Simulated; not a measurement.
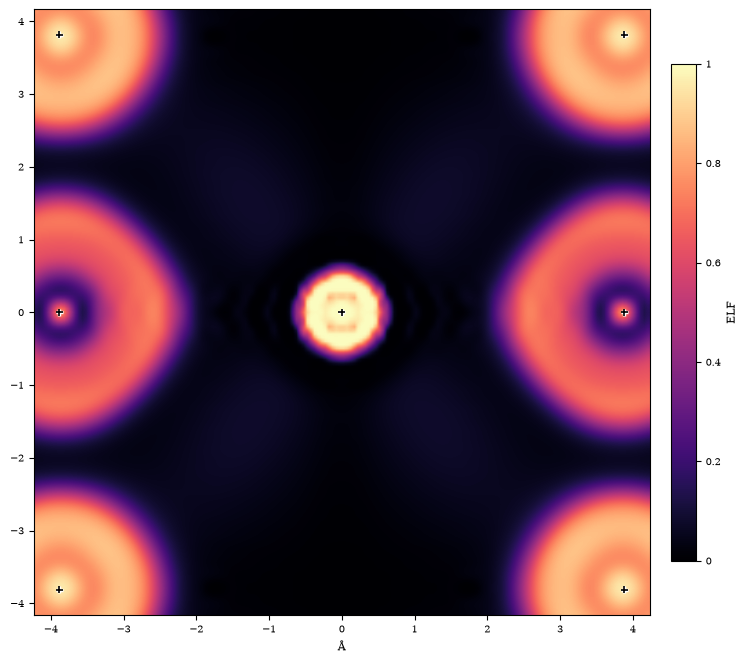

The ELF on a plane through atoms (crosses mark nuclei in the plane).

Theory: DFT, r2SCAN+rVV10, plane waves, PAW.

Candidates:
A. Y₂HgSe₄, a = 6.92 Å, b = 6.92 Å, c = 3.65 Å, α = 90.00°, β = 90.00°, γ = 90.00°. Space group P4/mmm; a cell that goes back to a database of computed crystals (as listed there, or changed since), not necessarily the ambient phase; started from the K2PdCl4-123 prototype, which need not be the ambient phase.
B. Hg₃WN₄, a = 12.22 Å, b = 3.11 Å, c = 6.45 Å, α = 90.00°, β = 96.33°, γ = 90.00°. Space group C2/m; a cell that goes back to a database of computed crystals (as listed there, or changed since), not necessarily the ambient phase; started from the Ca3MnO4-12 prototype, which need not be the ambient phase.
C. LiSiI₅, a = 5.40 Å, b = 5.40 Å, c = 7.77 Å, α = 90.00°, β = 90.00°, γ = 90.00°. Space group P4/mmm; a cell that goes back to a database of computed crystals (as listed there, or changed since), not necessarily the ambient phase; started from the SiSnPd5-123 prototype, which need not be the ambient phase.

Which candidate gave the map?

Candidate C: LiSiI₅ on the (110) plane of the conventional cell, which holds Li, Si and I. Si–I (3.82 Å): the ELF is about 0.10 at the midpoint; no localised pair shows between them.

Wall times: r2SCAN+rVV10 single point (2 runs, 7 to 8 atoms), 18 to 36 s each; r2SCAN+rVV10 relaxation (7 atoms), 60 s. They ran on 4 threads of Arm Neoverse V1 or Arm Neoverse V2. Launch command: `dft run input.yaml --threads 4 --pin off --max-ram 4608MiB --backend cpu --events-out ev --progress --plain --runs-dir out`. Each time covers all that its run computed. The hosts were shared, so the times are rough. The program was a development build.
